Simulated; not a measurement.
**Ta2Mo: a trial structure relaxed**

Where does Ta2Mo go from the start given, rutile type (P4_2/mnm, No. 136)?

Program: an electronic-structure code. Level of theory: DFT PBE, scalar-relativistic, plane waves, PAW. These are calculated values, not measurements.

**1. Starting point**

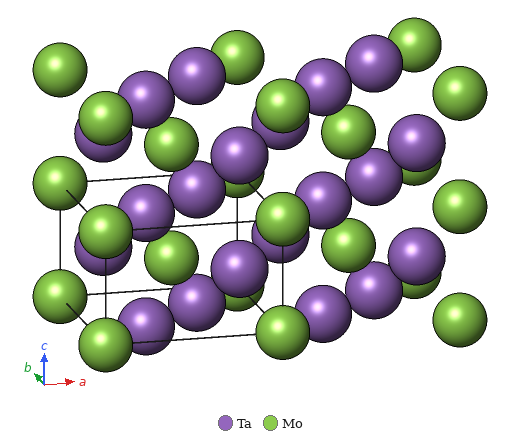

Start, viewed slightly off an axis; tantalum purple, molybdenum green. 2×1×2 cells are drawn. Atoms on the faces are drawn again on the opposite ones.

Coordinates:

```
Ta Mo
1.0
     5.41423    0.00000    0.00000
     0.00000    5.41423    0.00000
     0.00000    0.00000    3.48731
Ta Mo
4 2
Direct
  0.30600 0.30600 0.00000
  0.19400 0.80600 0.50000
  0.69400 0.69400 0.00000
  0.80600 0.19400 0.50000
  0.00000 0.00000 0.00000
  0.50000 0.50000 0.50000
```

**2. A first look at the start**

Input file input.yaml:

```yaml
crystal:
  lattice:
    - [5.4142340217, 0.0, 0.0]
    - [0.0, 5.4142340217, 0.0]
    - [0.0, 0.0, 3.4873135547]
  atoms:
    - { symbol: Ta, position: [0.306, 0.306, 0.0] }
    - { symbol: Ta, position: [0.194, 0.806, 0.5] }
    - { symbol: Ta, position: [0.694, 0.694, 0.0] }
    - { symbol: Ta, position: [0.806, 0.194, 0.5] }
    - { symbol: Mo, position: [0.0, 0.0, 0.0] }
    - { symbol: Mo, position: [0.5, 0.5, 0.5] }
basis:
  ecutwfc: 420
kpoints:
  mp_grid: { grid: [4, 4, 6] }
hamiltonian:
  xc: pbe
scf:
  occupations: { method: gaussian, width: 0.1 }
  lower_state_search: "off"
output:
  forces: true
  stress: true
  eigenvalues: true
```

Started as:

```console
$ dft run input.yaml --threads 1 --pin off --max-ram 2560MiB --backend cpu --events-out ev --progress --plain --runs-dir out
```

The program printed, shortened:

```text
[...]
SCF converged after 7 iterations
Free energy (F): -49627.247711 eV
[...]
E sigma→0 (E₀):  -49627.237378 eV
Entropy (-TS):   -0.020666 eV (-3.444 meV/atom)
Fermi energy:    19.952265 eV
[...]
--- Forces (eV/Å), atoms counted from 1 ---
  atom   1  Ta    -1.73284325    -1.73284325     0.00000000
  atom   2  Ta     1.73284325    -1.73284325     0.00000000
  atom   3  Ta     1.73284325     1.73284325     0.00000000
  atom   4  Ta    -1.73284325     1.73284325     0.00000000
  atom   5  Mo     0.00000000    -0.00000000     0.00000000
  atom   6  Mo     0.00000000     0.00000000     0.00000000
[...]
--- Stress (GPa, compression-positive) ---
       55.617137       0.000000       0.000000
        0.000000      55.617137       0.000000
        0.000000       0.000000      77.393242
  P = ⅓ Tr σ = 62.8758 GPa (628.758 kbar)
--- Band table (eV; the first three rows and the last of 24) ---
[...]
```

It took 6.4 s on 1 thread of Arm Neoverse V1, shared host; peak memory 0.4 GiB.

Read-out: pressure 62.9 GPa, largest force 2.45 eV/Å, gap on this mesh none (metal). With stress or forces this large, a rough relaxation on a coarse mesh goes ahead of the careful one.

(Part 1 of 3 ends here.)
